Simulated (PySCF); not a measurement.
Run report: C5H8Si (charge +1), geometry relaxation

- system: C5H8Si, charge +1, multiplicity 2, SMILES [CH2+]C#C[Si](C)C
- method: PBE0-D3(BJ)/def2-SVP geometry optimisation, gas phase (PySCF 2.14.0)

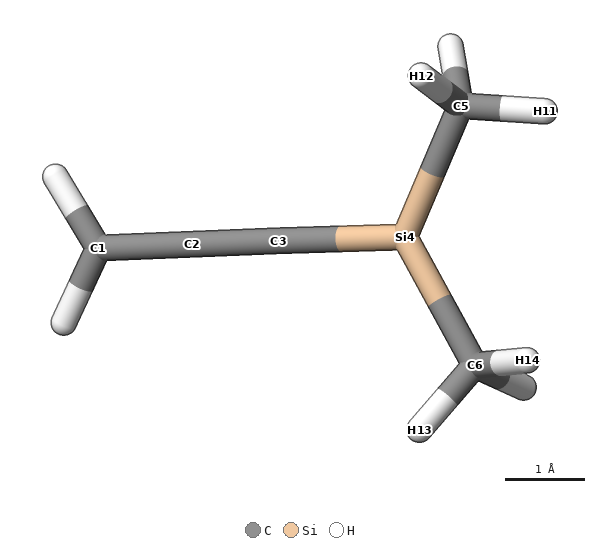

Figure 1. The input geometry (stick view, seen at a tilt; atoms are numbered from 1 in the order of the input). Bond lengths as drawn: C–C 1.24 to 1.33 Å, C–H 1.08 to 1.09 Å and C–Si 1.81 to 1.88 Å.

### The input
```
{"job": {"xc": "PBE0", "basis": "def2-SVP", "d3": "d3bj", "grid": 1, "kind": "geom"}, "charge": 1, "multiplicity": 2}
C      3.659005    -0.217426    -0.101967
C      2.355152    -0.081654     0.140109
C      1.141754     0.044251     0.364879
Si    -0.625417     0.242429     0.683826
C     -1.474661    -0.949454     1.860118
C     -1.533276     1.637096    -0.185308
H     -1.890770     1.321438    -1.164931
H      4.175521     0.466926    -0.755160
H      4.226855    -1.014243     0.349278
H     -1.157206    -1.977516     1.686527
H     -2.559283    -0.912122     1.753414
H     -1.239550    -0.712822     2.897640
H     -0.886466     2.500149    -0.341316
H     -2.400827     1.967282     0.386056
```

The first line tells a small driver script what to run in PySCF; the rest is the geometry in Å.

Command:
```bash
OMP_NUM_THREADS=1 python <driver script> task.json out
```

### The program's output
```
step   0  E = -483.90146845  max force = 0.037838
step   1  E = -483.90560268  max force = 0.004104
step   2  E = -483.90592059  max force = 0.002429
step   3  E = -483.90608660  max force = 0.002027
step   4  E = -483.90620287  max force = 0.001443
step   5  E = -483.90624470  max force = 0.001220
step   6  E = -483.90627094  max force = 0.000391
step   7  E = -483.90627803  max force = 0.000317
optimisation converged
```

### Trajectory as extended XYZ (Å, eV, eV/Å), 8 frames, from step=0 to step=7
```
14
Properties=species:S:1:pos:R:3:forces:R:3 step=0 energy=-13167.62965
C     3.6590   -0.2174   -0.1020    0.5172  -0.0434  -0.1033
C     2.3552   -0.0817    0.1401   -0.4255   0.0401   0.0798
C     1.1418    0.0442    0.3649   -1.9457   0.2004   0.3661
Si   -0.6254    0.2424    0.6838    0.3487  -0.0246  -0.0837
C    -1.4747   -0.9495    1.8601    0.2487   0.5388  -0.7772
C    -1.5333    1.6371   -0.1853    0.4969  -0.5420   0.6718
H    -1.8908    1.3214   -1.1649   -0.1110  -0.3005  -0.4488
H     4.1755    0.4669   -0.7552    0.3029   0.4302  -0.4059
H     4.2269   -1.0142    0.3493    0.3418  -0.5068   0.2926
H    -1.1572   -1.9775    1.6865    0.2848  -0.3369  -0.1336
H    -2.5593   -0.9121    1.7534   -0.3437   0.1603  -0.1199
H    -1.2395   -0.7128    2.8976    0.2252   0.2157   0.4285
H    -0.8865    2.5002   -0.3413    0.3823   0.2046  -0.0519
H    -2.4008    1.9673    0.3861   -0.3227  -0.0356   0.2856
14
Properties=species:S:1:pos:R:3:forces:R:3 step=1 energy=-13167.74215
C     3.6312   -0.3776    0.0273    0.1380   0.0323  -0.0622
C     2.3079   -0.2405    0.2736   -0.1398  -0.0732   0.0934
C     1.0873   -0.1254    0.5092   -0.1718   0.2110  -0.1119
Si   -0.6323    0.2522    0.6798    0.0676  -0.1029   0.0596
C    -1.6533   -0.8123    1.7806    0.0631   0.0215  -0.0949
C    -1.3203    1.6825   -0.2512   -0.0448  -0.0415   0.0953
H    -1.6461    1.3493   -1.2552    0.0236  -0.0322   0.0517
H     4.1426    0.3292   -0.6373    0.0014  -0.0408   0.0306
H     4.2124   -1.1882    0.4808   -0.0242   0.0015   0.0058
H    -1.3781   -1.8714    1.6412    0.0078   0.0403   0.0175
H    -2.7319   -0.6848    1.6069    0.0182   0.0389  -0.0212
H    -1.4406   -0.5608    2.8369    0.0169   0.0128  -0.0487
H    -0.5784    2.4835   -0.3914    0.0299  -0.0602   0.0149
H    -2.2062    2.0811    0.2692    0.0140  -0.0077  -0.0300
14
Properties=species:S:1:pos:R:3:forces:R:3 step=2 energy=-13167.75080
C     3.6292   -0.3820    0.0318    0.0574  -0.0301   0.0073
C     2.3035   -0.2251    0.2639   -0.0373  -0.0444   0.0441
C     1.0827   -0.0985    0.4908    0.0595   0.1249  -0.1090
Si   -0.6311    0.2578    0.6758   -0.0089  -0.0404   0.0335
C    -1.6398   -0.8076    1.7695   -0.0009  -0.0501  -0.0247
C    -1.3345    1.6781   -0.2407   -0.0437   0.0387   0.0514
H    -1.6599    1.3364   -1.2406    0.0028  -0.0128  -0.0038
H     4.1743    0.3050   -0.6248   -0.0357   0.0133  -0.0005
H     4.1827   -1.2036    0.4990   -0.0061  -0.0124   0.0109
H    -1.3606   -1.8647    1.6318   -0.0074   0.0005   0.0245
H    -2.7177   -0.6775    1.5950    0.0054   0.0125  -0.0024
H    -1.4233   -0.5513    2.8226    0.0012   0.0046   0.0041
H    -0.5912    2.4761   -0.3846    0.0096  -0.0124  -0.0122
H    -2.2201    2.0737    0.2808    0.0040   0.0080  -0.0233
14
Properties=species:S:1:pos:R:3:forces:R:3 step=3 energy=-13167.75532
C     3.6317   -0.4016    0.0469   -0.0371   0.0199  -0.0046
C     2.3050   -0.2123    0.2551    0.0190  -0.1042   0.0731
C     1.0842   -0.0630    0.4648    0.0844   0.0972  -0.0954
Si   -0.6301    0.2721    0.6656   -0.0200  -0.0181   0.0206
C    -1.6166   -0.8091    1.7591   -0.0210  -0.0525   0.0123
C    -1.3597    1.6861   -0.2353   -0.0079   0.0378   0.0150
H    -1.6880    1.3357   -1.2308   -0.0085  -0.0022  -0.0257
H     4.1932    0.2760   -0.6041    0.0270   0.0054  -0.0111
H     4.1597   -1.2336    0.5258   -0.0078   0.0054  -0.0021
H    -1.3289   -1.8635    1.6240   -0.0075  -0.0131   0.0089
H    -2.6957   -0.6846    1.5897   -0.0081  -0.0063   0.0064
H    -1.3960   -0.5480    2.8099   -0.0074   0.0061   0.0230
H    -0.6200    2.4851   -0.3891   -0.0033   0.0153  -0.0186
H    -2.2447    2.0774    0.2888   -0.0019   0.0094  -0.0019
14
Properties=species:S:1:pos:R:3:forces:R:3 step=4 energy=-13167.75848
C     3.6351   -0.4237    0.0642   -0.0628  -0.0008   0.0172
C     2.3092   -0.1966    0.2439    0.0742  -0.0649   0.0285
C     1.0894   -0.0138    0.4282    0.0142   0.0590  -0.0484
Si   -0.6291    0.2929    0.6512   -0.0145  -0.0112   0.0143
C    -1.5858   -0.8147    1.7484   -0.0053  -0.0058   0.0258
C    -1.3953    1.7009   -0.2310    0.0408  -0.0043  -0.0245
H    -1.7317    1.3410   -1.2212   -0.0137   0.0066  -0.0161
H     4.2405    0.2272   -0.5749   -0.0108   0.0198  -0.0115
H     4.1194   -1.2707    0.5620    0.0156  -0.0035  -0.0016
H    -1.2837   -1.8651    1.6162    0.0010  -0.0097  -0.0139
H    -2.6677   -0.7045    1.5875   -0.0112  -0.0165   0.0041
H    -1.3626   -0.5472    2.7975   -0.0107   0.0067   0.0140
H    -0.6654    2.5056   -0.4020   -0.0126   0.0217  -0.0086
H    -2.2781    2.0854    0.3006   -0.0042   0.0029   0.0206
14
Properties=species:S:1:pos:R:3:forces:R:3 step=5 energy=-13167.75962
C     3.6357   -0.4321    0.0708   -0.0369   0.0271  -0.0103
C     2.3111   -0.1979    0.2448    0.0248  -0.0627   0.0398
C     1.0917   -0.0016    0.4188   -0.0047   0.0339  -0.0241
Si   -0.6281    0.2982    0.6473   -0.0117  -0.0055   0.0074
C    -1.5783   -0.8165    1.7464    0.0033   0.0122   0.0173
C    -1.4020    1.7054   -0.2316    0.0293  -0.0113  -0.0275
H    -1.7457    1.3445   -1.2196   -0.0102   0.0073   0.0030
H     4.2389    0.2210   -0.5686    0.0125  -0.0027  -0.0009
H     4.1187   -1.2799    0.5687    0.0089   0.0049  -0.0061
H    -1.2693   -1.8650    1.6144    0.0047  -0.0011  -0.0106
H    -2.6614   -0.7149    1.5858   -0.0019  -0.0105  -0.0018
H    -1.3584   -0.5459    2.7959   -0.0075   0.0013  -0.0009
H    -0.6770    2.5133   -0.4096   -0.0090   0.0067   0.0008
H    -2.2818    2.0880    0.3068   -0.0015   0.0004   0.0140
14
Properties=species:S:1:pos:R:3:forces:R:3 step=6 energy=-13167.76034
C     3.6351   -0.4377    0.0756    0.0036   0.0148  -0.0118
C     2.3112   -0.2035    0.2493   -0.0145  -0.0201   0.0185
C     1.0924    0.0053    0.4137   -0.0092   0.0109  -0.0046
Si   -0.6282    0.3030    0.6439    0.0059  -0.0038  -0.0003
C    -1.5715   -0.8173    1.7448   -0.0039   0.0156   0.0024
C    -1.4071    1.7094   -0.2333    0.0056  -0.0098  -0.0138
H    -1.7619    1.3492   -1.2178   -0.0051   0.0028   0.0126
H     4.2375    0.2165   -0.5639    0.0057  -0.0067   0.0038
H     4.1207   -1.2849    0.5721    0.0034   0.0037  -0.0038
H    -1.2524   -1.8630    1.6125    0.0063   0.0050  -0.0019
H    -2.6555   -0.7276    1.5821    0.0023  -0.0039  -0.0036
H    -1.3571   -0.5434    2.7947   -0.0029  -0.0021  -0.0075
H    -0.6868    2.5200   -0.4181    0.0007  -0.0055   0.0054
H    -2.2820    2.0908    0.3147    0.0020  -0.0008   0.0046
14
Properties=species:S:1:pos:R:3:forces:R:3 step=7 energy=-13167.76053
C     3.6357   -0.4374    0.0755    0.0120   0.0025  -0.0049
C     2.3116   -0.2069    0.2518   -0.0163   0.0040   0.0011
C     1.0930    0.0060    0.4129   -0.0071  -0.0067   0.0083
Si   -0.6277    0.3026    0.6435    0.0078   0.0018  -0.0051
C    -1.5718   -0.8169    1.7441    0.0009   0.0032  -0.0055
C    -1.4072    1.7087   -0.2329   -0.0054   0.0007  -0.0011
H    -1.7701    1.3493   -1.2144   -0.0034  -0.0003   0.0072
H     4.2354    0.2190   -0.5644    0.0007  -0.0027   0.0021
H     4.1259   -1.2833    0.5696   -0.0006   0.0009  -0.0007
H    -1.2472   -1.8611    1.6140    0.0037   0.0018   0.0049
H    -2.6556   -0.7330    1.5767    0.0031   0.0007  -0.0050
H    -1.3631   -0.5404    2.7942   -0.0009  -0.0011  -0.0030
H    -0.6870    2.5183   -0.4216    0.0033  -0.0058   0.0014
H    -2.2777    2.0918    0.3213    0.0023   0.0008   0.0003
```

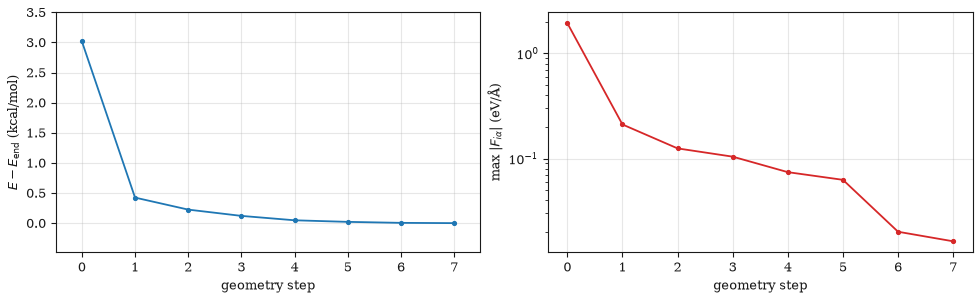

Figure 2. Progress of the relaxation, step by step (steps are counted from 0).

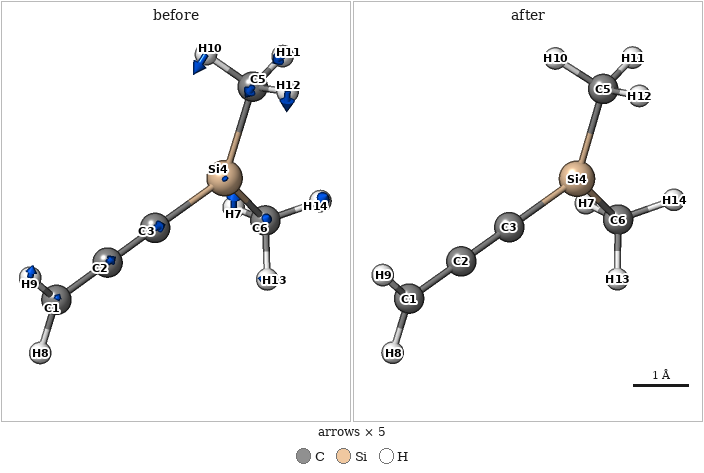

Figure 3. Before (left) and after (right) the relaxation, at one scale (ball-and-stick view, seen at a tilt). The blue arrows give the displacements, magnified 5 times. After 7 geometry steps the energy has fallen by 3.02 kcal/mol. The largest force component goes from 1.9 to 0.016 eV/Å. The atom that moves furthest after the best rigid fit is H10 (0.092 Å). Largest moves by element: H 0.092 Å, C 0.060 Å, Si 0.016 Å. Distances before and after: Si4–C5 1.878 → 1.832 Å, C3–Si4 1.807 → 1.761 Å, C1–C2 1.333 → 1.356 Å, C1–H8 1.078 → 1.095 Å. Among the angles that change: Si4–C6–H7 111.1° → 108.3°, Si4–C5–H12 111.2° → 108.7°, H13–C6–H14 107.9° → 110.4°. (Atoms are counted from 1 in the order of the input.)

### Summary

```json
{"quantity": "outcome", "value": "converged"}
{"quantity": "total energy", "value": "−483.906278 hartree"}
{"quantity": "⟨S²⟩", "value": "0.777"}
{"quantity": "point group", "value": "C1"}
{"quantity": "hardware", "value": "1 CPU thread, shared host"}
{"quantity": "wall time", "value": "87 s"}
{"quantity": "peak memory", "value": "0.85 GiB"}
```

Hardware: one thread of Intel Xeon Platinum 8259CL. The machine was shared with other jobs.
